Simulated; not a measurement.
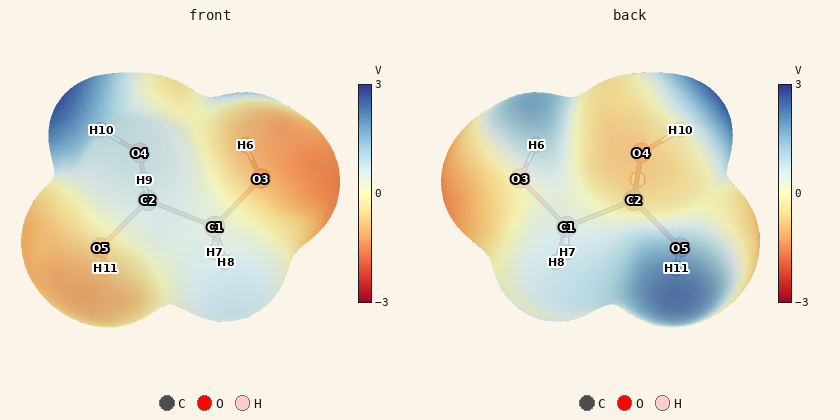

The picture shows: C₂H₆O₃ (SMILES OCC(O)O). The electrostatic potential painted on the density surface at 0.002 e/bohr³, seen from the front and from behind; the colour scale runs from red (negative) to blue (positive).

Geometry: r2SCAN-D4/def2-SVP.

All numbers below come from isolated molecule in a Gaussian basis; Kohn-Sham density functional theory, functional PBE0.

```
atom    x (Å)    y (Å)    z (Å)
   C  -1.8061  -0.2033  -0.1520
   C  -0.6135  -0.0813   0.7838
   O  -2.7001   0.8638  -0.0015
   O  -1.1710   0.0111   2.0778
   O   0.2749  -1.1505   0.6603
   H  -2.8492   0.9392   0.9534
   H  -2.2823  -1.1919   0.0520
   H  -1.4502  -0.2158  -1.1939
   H  -0.0258   0.8249   0.5421
   H  -0.4612   0.2405   2.6927
   H  -0.2358  -1.9610   0.8098
```

Where is the surface potential most negative and most positive?

The most negative region (about −1.6 V) lies over O3, the most positive (about +2.6 V) over H10. O3 is a likely acceptor of a hydrogen bond.

The run behind this (11 atoms in its input) took 6.3 s of wall time on 2 threads of Arm Neoverse V2. Launch command: `dft run input.yaml --threads 2 --pin off --max-ram 4350MiB --events-out events.jsonl --progress --plain --runs-dir runs`. The host was shared, and the program was a development build.
